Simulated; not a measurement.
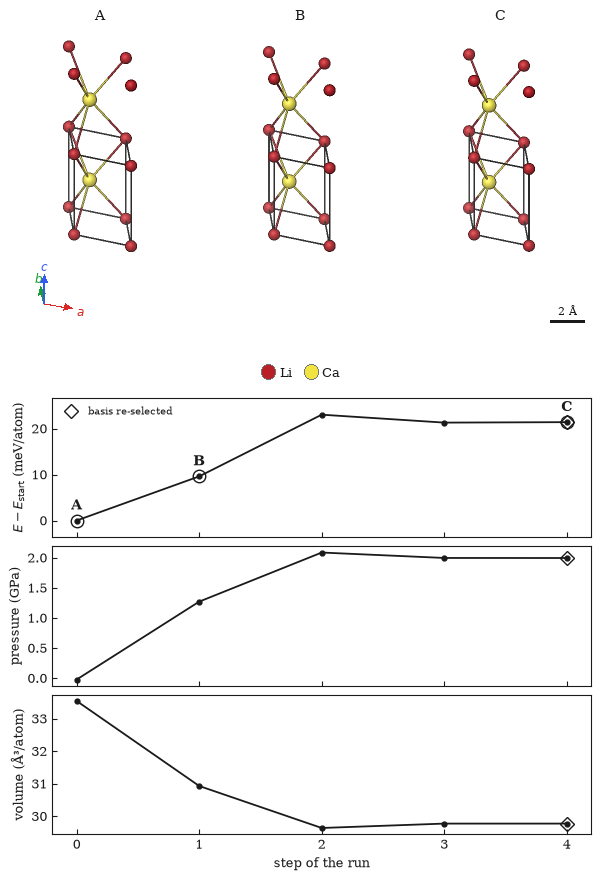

Frames of a relaxation of solid LiCa (a generated structure, set up in P-6m2), marked on the history of the run. A ball-and-stick model of the cell of the calculation, repeated 1 × 1 × 2 with one cell outlined, seen from a free direction.

The run lets cell and atoms move.

The calculation used Kohn-Sham DFT of a periodic cell, PBE, built-in PAW.

Input
```yaml
crystal:
  lattice:
    - [3.79269, 0.0, 0.0]
    - [-1.89634, 3.28457, 0.0]
    - [0.0, 0.0, 5.38518]
  atoms:
    - { symbol: Li, position: [0.0, 0.0, 0.0] }
    - { symbol: Ca, position: [0.33333, 0.66667, 0.5] }
hamiltonian:
  xc: pbe
  pseudopotentials: { kind: paw }
kpoints:
  mp_grid: { grid: [8, 8, 5] }
scf:
  occupations: { method: fermi_dirac, width: 0.05 }
output:
  forces: true
  stress: true
  eigenvalues: true
relax:
  f_tol: 0.01
  max_steps: 40
  cell: { stress_tol: 0.05, p_target: 2.0 }
```

Launched with:
```bash
dft run input.yaml --threads 2 --pin off --max-ram 5632MiB --backend cpu --events-out ev --progress --plain --runs-dir out
```

Describe the path.

After 3 accepted moves (4 points after the start) the energy has risen by 21.4 meV per atom. With the target pressure of 2 GPa, the enthalpy E + pV changes by −25.7 meV per atom. All forces vanish by symmetry, so only the cell relaxes. The pressure goes from −0.02 to 1.99 GPa. At 1 point the geometry stayed and the basis and grid were re-selected for the new cell (energy shift of 0.1 meV per atom at most each time). No atom moves by more than 0.005 Å relative to the cell. Cell: a = b 3.793 → 3.654 Å (−3.7 %), c 5.385 → 5.150 Å (−4.4 %). Volume −11.2 %. Among the contacts that change: Ca–Li 3.471 → 3.329 Å, Ca–Ca 3.793 → 3.654 Å. The space group stays P-6m2 (No. 187). Energy changes below include the shifts from bases selected anew. From step 0 to 1: volume −7.8 %, energy +9.6 meV per atom. From step 1 to 4: volume −3.7 %, energy +11.8 meV per atom.

| step | E − E(0), meV/atom | pressure, GPa | volume, Å³/atom | note |
| --- | --- | --- | --- | --- |
| 0 | 0.00 | -0.02 | 33.543 |  |
| 1 | 9.60 | 1.27 | 30.929 |  |
| 2 | 23.02 | 2.09 | 29.638 |  |
| 3 | 21.30 | 2.00 | 29.773 |  |
| 4 | 21.39 | 1.99 | 29.773 | same geometry, new basis |

Time and hardware: the PBE cell relaxation behind this (2 atoms in its input) took 4.8 s of wall time on 2 threads of Arm Neoverse V2, with a peak memory of 0.33 GiB. The host was shared, so the time is rough. The program was a development build.
